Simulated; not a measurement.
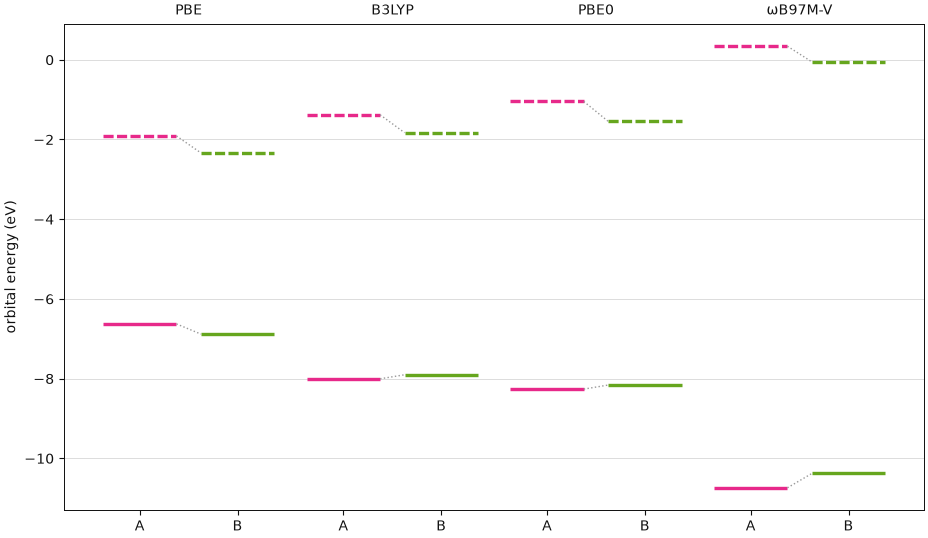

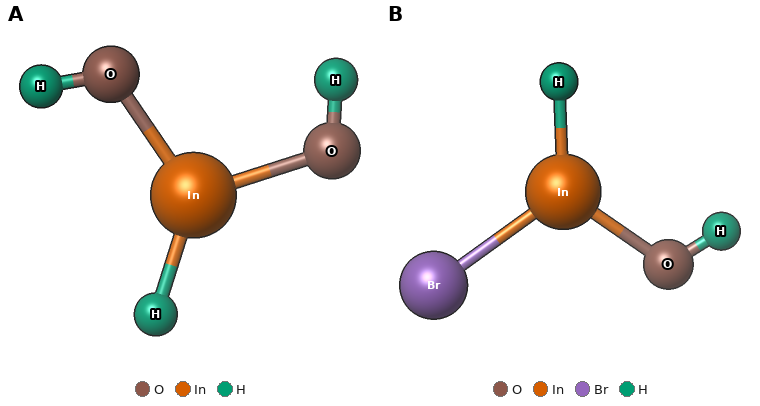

One change: A, InH₃O₂ (SMILES [OH][InH][OH]), becomes B, InH₂OBr (SMILES [OH][InH][Br]). OH on In is replaced by Br. HOMO (solid) and LUMO (dashed) computed in def2-TZVPP at PBE0-D4/def2-TZVP geometries, both minima by their frequencies, gas phase. Empty levels above zero depend strongly on the basis.

### What does the change do to HOMO and LUMO?

PBE: the HOMO falls by 0.26 eV, the LUMO falls by 0.43 eV, and the separation goes from 4.72 to 4.55 eV. B3LYP: the HOMO rises by 0.10 eV, the LUMO falls by 0.45 eV, and the separation goes from 6.62 to 6.07 eV. PBE0: the HOMO rises by 0.10 eV, the LUMO falls by 0.50 eV, and the separation goes from 7.22 to 6.62 eV. ωB97M-V: the HOMO rises by 0.36 eV, the LUMO falls by 0.39 eV, and the separation goes from 11.08 to 10.33 eV.

### Do the functionals agree on the effect?

Not on every direction; the HOMO shift lies between −0.26 and 0.36 eV and the LUMO shift between −0.50 and −0.39 eV, while the separations themselves differ by up to 6.4 eV between functionals.

Caveats: core potentials past krypton; spin-orbit coupling is left out, and with In it can shift these values.
